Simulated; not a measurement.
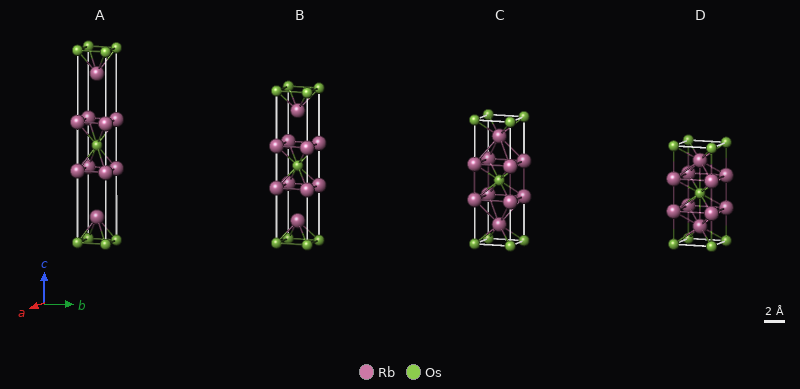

4 geometries from one relaxation of crystalline Rb$_{2}$Os (built on the MoSi2 (C11b)_139 type), in shuffled order. A ball-and-stick model of the conventional cell (2 times the calculation's cell), seen slightly off an axis. Lengths and directions refer to the drawn axes.

Case: MoSi2 (C11b) type (I4/mmm, No. 139).

All numbers below come from DFT PBE, scalar-relativistic, plane waves, PAW. (plane-wave cutoff 420 eV; k-point mesh 16 × 16 × 16; occupations gaussian; smearing width 0.1 eV; no spin polarisation; cell and atoms relaxed; force threshold 0.01 eV/Å; at most 80 steps)

Q: Put them in the order of the run, from the start to the converged end.

A: D, C, B, A. They are steps 0, 6, 15, 30, at +339 meV per atom, +258 meV per atom, +126 meV per atom relative to the last. The largest moves relative to the cell, 0.77 Å, are those of Rb atoms. Os stays in place. Cell: a = b 4.217 → 3.125 Å (−25.9 %), c 10.346 → 20.235 Å (+95.6 %). Volume +7.4 %. Among the contacts that change: Os–Rb 3.466 → 7.548 Å, Rb–Rb 3.462 → 5.447 Å, Rb–Rb 3.414 → 5.139 Å, Rb–Rb 4.217 → 3.125 Å. Near contacts open: Os–Rb (3.47 → 7.55 Å), Rb–Rb (3.41 → 5.14 Å), Rb–Rb (3.46 → 5.45 Å). The space group stays I4/mmm (No. 139). The energy falls by 339 meV per atom in 26 accepted moves (30 points after the start). The largest force component goes from 0.25 to 0.0013 eV/Å. Pressure: 2.66 GPa at the start and 0.00 GPa at the end. At 4 points the geometry stayed and the basis and grid were re-selected for the new cell (energy shift of 32.0 meV per atom at most each time). Cost: 15 min on 1 thread of Intel(R) Xeon(R) 6975P-C (Granite Rapids) (shared host), peak memory 0.83 GiB.
